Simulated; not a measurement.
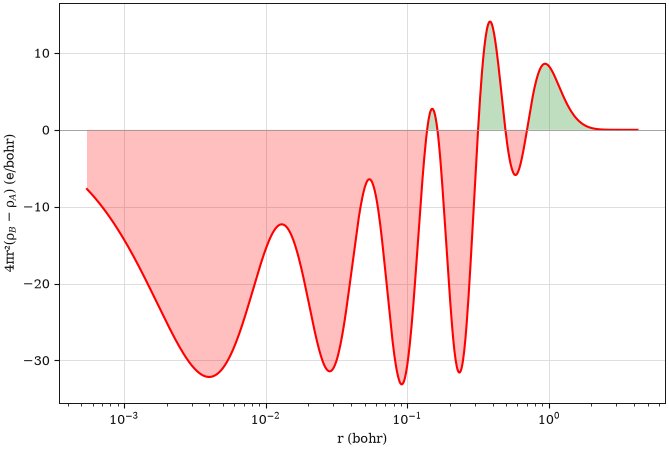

Two nuclei with the same 79 electrons, [Xe] 4f14 5d10 6s1, were computed: Fm²¹⁺; U¹³⁺. The calculation used the in-house radial solver at this level: Dirac Kohn-Sham, BLYP, spin-unpolarised, spherical densities, point nucleus.

The plot shows the radial density of run B less that of run A; on the logarithmic r axis, areas aren't charges.

Question: Assign A and B and describe the change of the density.

Answer: A is Fm²¹⁺; B is U¹³⁺. B holds 6.3 electrons more than A where the difference is positive (most at r = 0.38 bohr) and 6.3 electrons fewer where it is negative (most at r = 0.091 bohr), with no net change. The larger nuclear charge draws every shell in.

Cost: of two timed runs behind this, the shorter needed 0.24 s of wall time and the longer 0.26 s, on one thread (processor not recorded).
